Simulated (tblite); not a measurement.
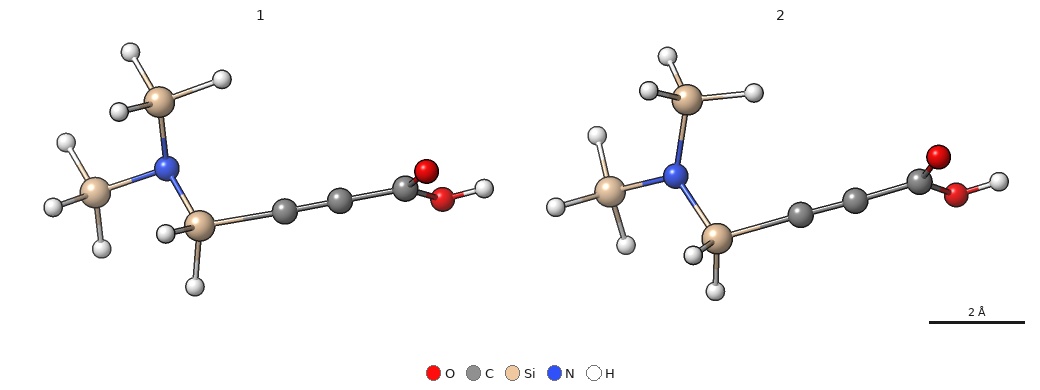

Two geometries of C3H9NO2Si3, drawn at one scale. One is the start of a relaxation, the other its converged end. The picture is a ball-and-stick view, seen at a tilt.

Level of theory: GFN2-xTB geometry optimisation, gas phase (tblite). 

Which one is relaxed?

Answer. Structure 2 is the relaxed one. Over 90 geometry steps the energy falls by 0.669 eV. The largest moves after the best rigid fit, 0.53 Å, are those of H atoms. By element the largest moves are H 0.53 Å, N 0.49 Å, O 0.36 Å, Si 0.32 Å, C 0.19 Å. Among the contacts that change: N–Si 1.689 → 1.749 Å, H–Si 1.485 → 1.460 Å, C–O 1.225 → 1.204 Å, C–C 1.431 → 1.439 Å. Among the angles between lasting bonds that change: Si–N–Si 108.9° → 119.0°, Si–N–Si 109.6° → 119.4°, Si–N–Si 110.2° → 119.7°.

The GFN2-xTB geometry optimisation behind this (18 atoms in its input) took 1.6 s (wall time) on one thread of Arm Neoverse N1, with a peak memory of 0.18 GiB. The host was shared with other jobs.
